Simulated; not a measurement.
```xyz
12

Si   -0.0746    0.2384   -0.4455
H    -0.6599    1.4260   -1.1285
S     0.4305   -1.2413   -1.9210
H    -0.8217   -1.3715   -2.3899
C     1.5397    0.6937    0.3700
C    -1.3145   -0.4269    0.7804
H     1.9930   -0.1785    0.8474
H     2.2489    1.0937   -0.3575
H     1.3748    1.4540    1.1379
H    -0.9151   -1.3023    1.2975
H    -2.2418   -0.7204    0.2830
H    -1.5595    0.3351    1.5263
```

The reactant side of a reaction path; geometry: PBE0-D4/def2-TZVP.

Computed with RKS PBE0-D4/def2-TZVPP.

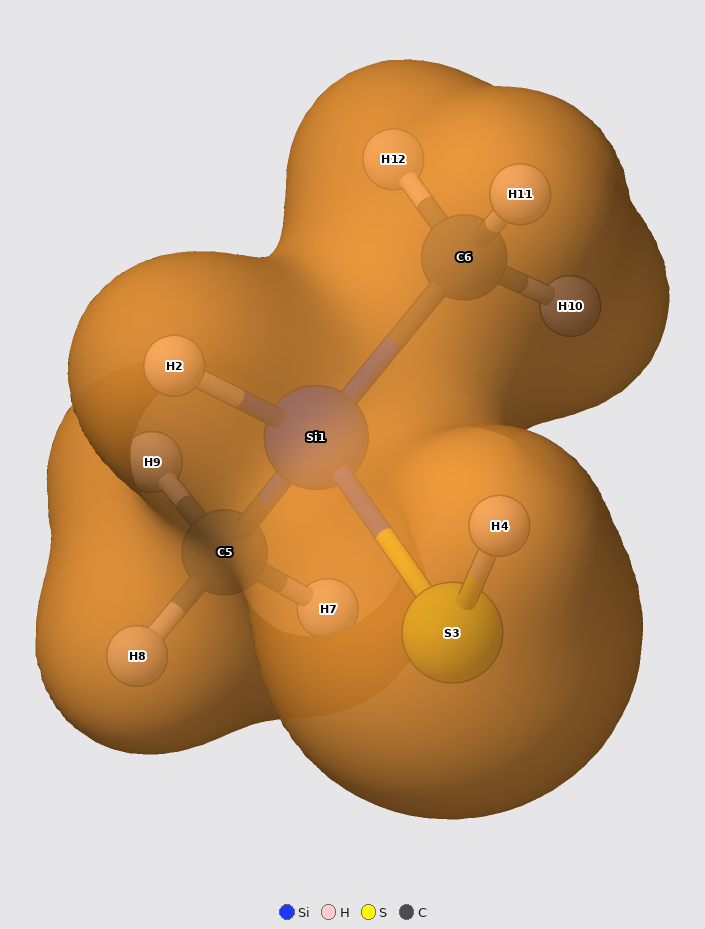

C₂H₈SSi. Isosurface of the electron density at 0.1 e/Å³ (orange), seen at an oblique angle.

Question: Which contacts does the surface bridge?

Answer: At this value the surface is in one piece. It bridges the sampled C–Si (1.86 Å), Si–S (2.15 Å), C–H (1.09 Å) and S–H (1.34 Å) contacts, where the density stays above the isovalue. On the grid the lowest density along these lines, outside the cores, is 0.83 e/Å³ (C–Si, 1.86 Å), 0.65 e/Å³ (Si–S, 2.15 Å), 1.9 e/Å³ (C–H, 1.09 Å) and 1.4 e/Å³ (S–H, 1.34 Å).

The PBE0-D4/def2-TZVPP run behind this (12 atoms in its input) took 2.9 s of wall time on 4 threads of Arm Neoverse V1. Launch command: `dft run in.yaml --threads 4 --pin off --events-out ev --progress --plain --max-ram 9574MiB`. The host was shared, so the time is rough. The program was a development build.
